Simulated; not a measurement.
# C₃HBeZn (doublet): what the fields show

```json
{"atom": "C", "x (Å)": "0.5997", "y (Å)": "1.6511", "z (Å)": "-2.2233"}
{"atom": "C", "x (Å)": "0.2513", "y (Å)": "0.5575", "z (Å)": "-1.6361"}
{"atom": "C", "x (Å)": "-0.4670", "y (Å)": "-0.4492", "z (Å)": "-1.0877"}
{"atom": "Be", "x (Å)": "-0.9042", "y (Å)": "2.2462", "z (Å)": "-2.5101"}
{"atom": "Zn", "x (Å)": "-2.1672", "y (Å)": "0.6181", "z (Å)": "-1.6214"}
{"atom": "H", "x (Å)": "-0.0837", "y (Å)": "-1.3547", "z (Å)": "-0.6147"}
```

Geometry: PBE0-D3(BJ)/def2-SVP.

All numbers below come from isolated molecule in a Gaussian basis; Kohn-Sham density functional theory, functional PBE0.

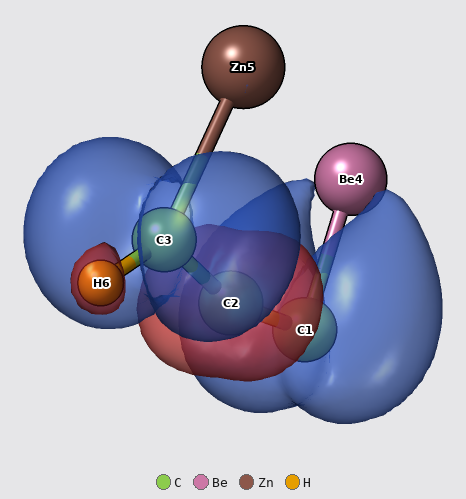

Figure 1. Isosurfaces of the spin density (α minus β) at +0.02 (blue) and −0.02 e/Å³ (red), seen at an oblique angle.

Q: Describe the spin distribution.

A: The unpaired spin (1 electron) lies mostly on C3 (about 0.5), C1 (about 0.4) and Be4 (about 0.1), in electrons by Hirshfeld's partition.

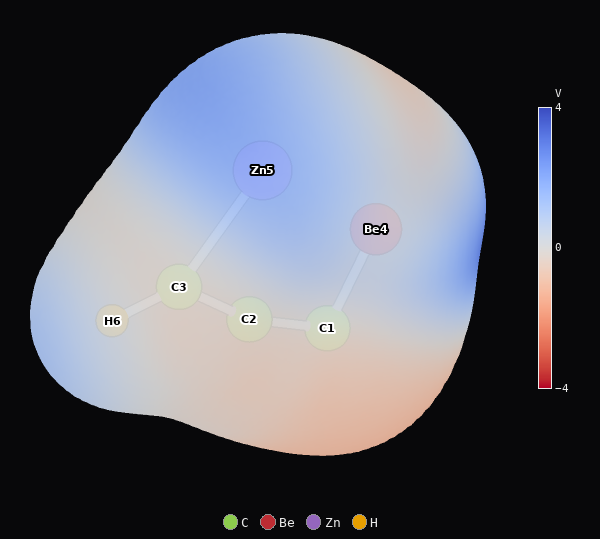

Figure 2. The molecular electrostatic potential painted on the density surface at 0.002 e/bohr³, seen at a tilt; the colour scale runs from red (negative) to blue (positive).

Q: Where is the surface potential most negative and most positive?

A: The most negative region (about −1.4 V) lies over C1, the most positive (about +3.2 V) over Be4.

Q: What dipole moment does the calculation give?

A: Its dipole moment is 2.75 D.

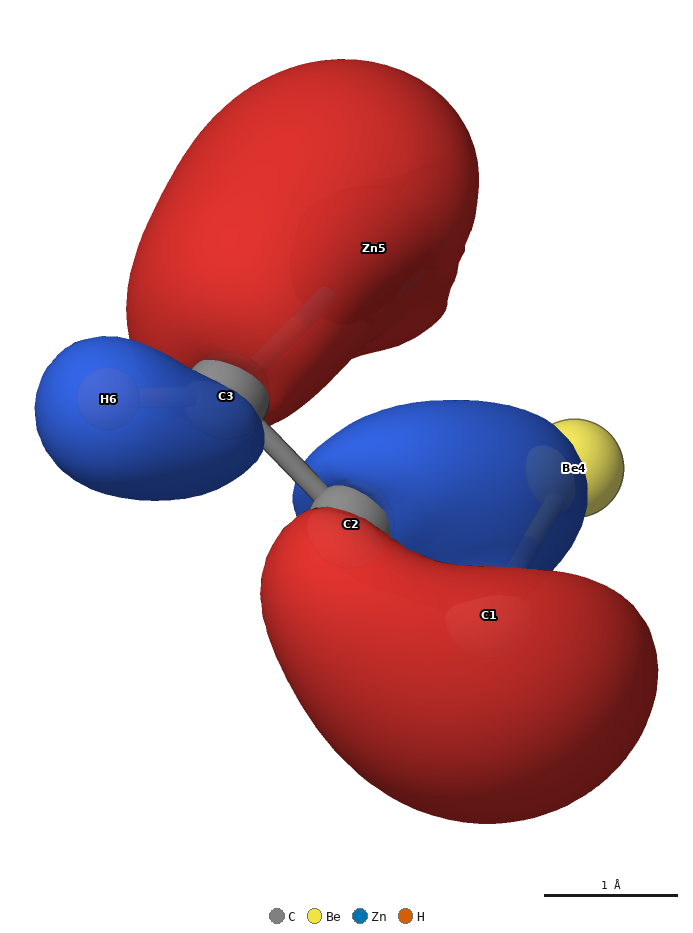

Figure 3. The HOMO−1 (β) at ±0.1 Å⁻³ᐟ² (red and blue are the two phases), seen at a tilt.

Q: What is the character of this orbital?

A: Its weight (Hirshfeld) is mainly on C1 (about 40 %), Zn5 (about 20 %), C2 (about 15 %) and C3 (about 15 %); it is symmetric in the molecular plane (an in-plane orbital: σ, lone-pair or in-plane π type). Its energy is −7.07 eV.

The run behind this (6 atoms in its input) took 10 s of wall time on 2 threads of Intel Xeon Platinum 8375C (Ice Lake). Command: `dft run input.yaml --threads 2 --pin off --max-ram 4350MiB --events-out events.jsonl --progress --plain --runs-dir runs`. The host was shared with other jobs. The program was a development build.
